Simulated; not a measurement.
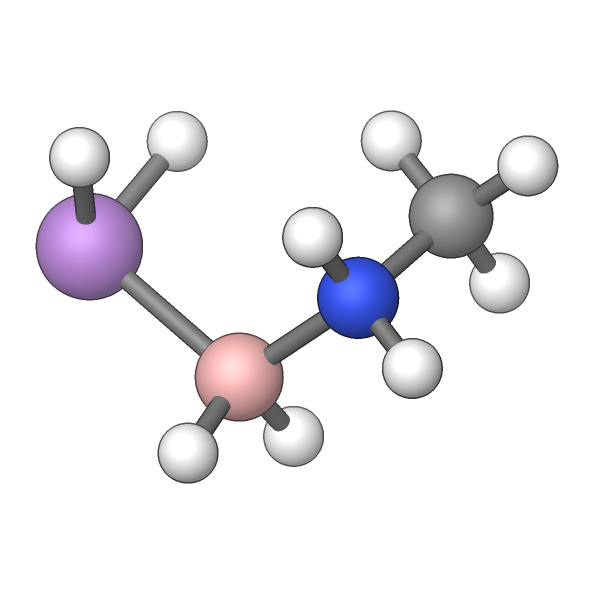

Ball-and-stick drawing of a structure. Colours: boron pink, nitrogen blue, carbon grey, hydrogen white, arsenic purple.

The geometry was computed by an optimisation with PBE0-D4/def2-TZVP.

What does the picture show?

It has 13 atoms: 1 carbon, 9 hydrogen, 1 arsenic, 1 boron and 1 nitrogen (CH₉AsBN). This geometry has C1 symmetry. Coordination: 1 B tetrahedral; 1 N tetrahedral; 1 C tetrahedral; 1 As trigonal pyramidal.

The parts below concern this one geometry. Atoms keep their numbers from picture to picture.

## Shape

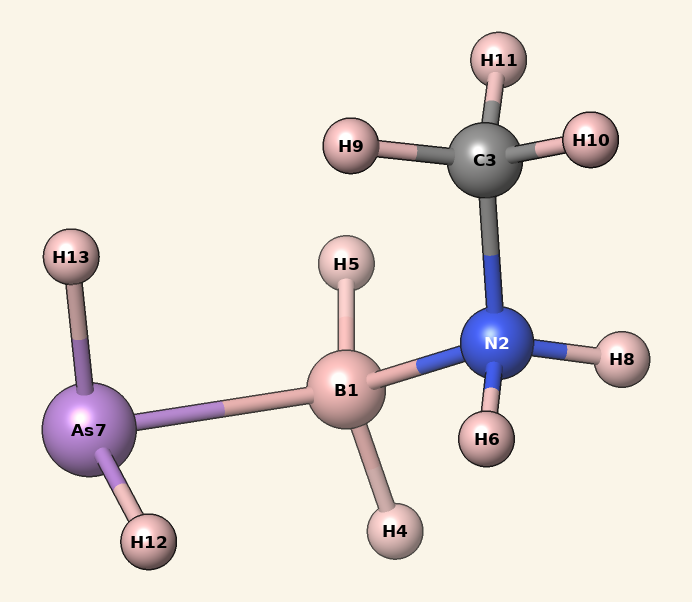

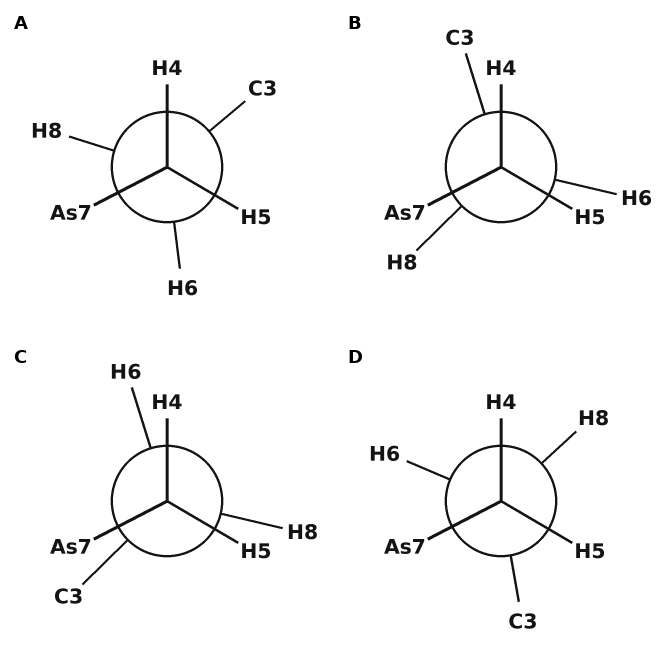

Depth is shown by fading: the farther an atom, the more it takes the colour of the background. Bonds that would overlap in a projection are set slightly apart.

> Which Newman projection shows the view along B1–N2, with B1 in front?

D. The torsion angle As7–B1–N2–C3 is −73°, synclinal (gauche).

## Charges

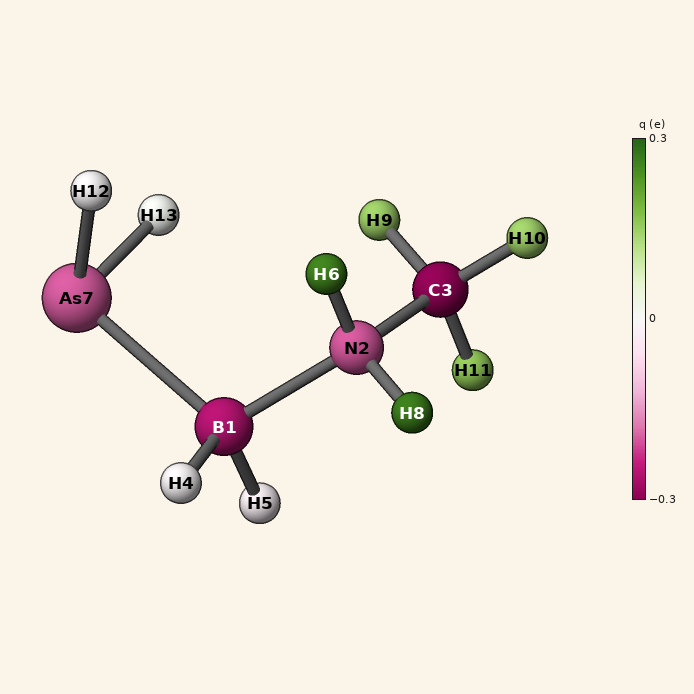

Atoms are coloured by their Mulliken charges. Level of theory: RKS PBE0-D4/def2-TZVP.

> Which atom carries the highest charge (most positive or least negative)?

H6, H8 (0.26 e).

> And the lowest?

C3 (−0.29 e).

List the Mulliken charges.

| atom | value (e) |
| --- | --- |
| B1 | −0.25 |
| N2 | −0.20 |
| C3 | −0.29 |
| H4 | −0.01 |
| H5 | −0.02 |
| H6 | 0.26 |
| As7 | −0.20 |
| H8 | 0.26 |
| H9 | 0.14 |
| H10 | 0.14 |
| H11 | 0.16 |
| H12 | −0.01 |
| H13 | 0.01 |

## Dipole moment

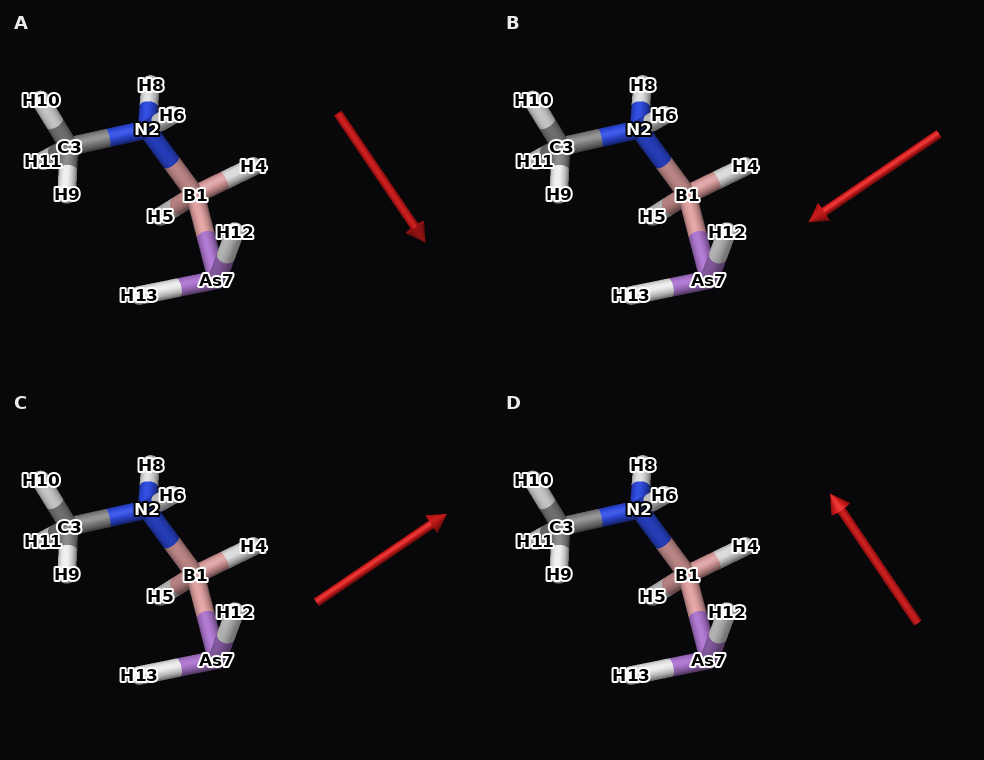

The same molecule four times, each with an arrow. Properties computed with RKS PBE0-D4/def2-TZVP.

> Which arrow points along the dipole moment, from the negative to the positive end?

D. The dipole moment is 6.15 D; it points from the side of As7 to the side of H10 (the outermost atoms at the two ends).

## Electronic properties

Properties computed with RKS PBE0-D4/def2-TZVPP.

Predict the main results.

- HOMO energy (Kohn–Sham orbital): −6.15 eV
- LUMO energy (Kohn–Sham orbital): 0.11 eV
- HOMO–LUMO gap: 6.26 eV
- dispersion correction: −21.5 kJ/mol

Mulliken values depend strongly on the basis set and can even reverse the polarity of a bond.

Wall-clock times with 13 atoms in the input: PBE0-D4/def2-TZVPP, 1.6 s; PBE0-D4/def2-TZVP, 29 s; PBE0-D4/def2-TZVP vibrational analysis, 91 s. They ran on 8 threads of Arm Neoverse V2. Launch command: `dft run in.yaml --threads 8 --pin off --events-out ev --progress --plain --max-ram 19148MiB`. The times give a sense of scale, and aren't a controlled comparison. The hosts were shared, and the program was a development build.
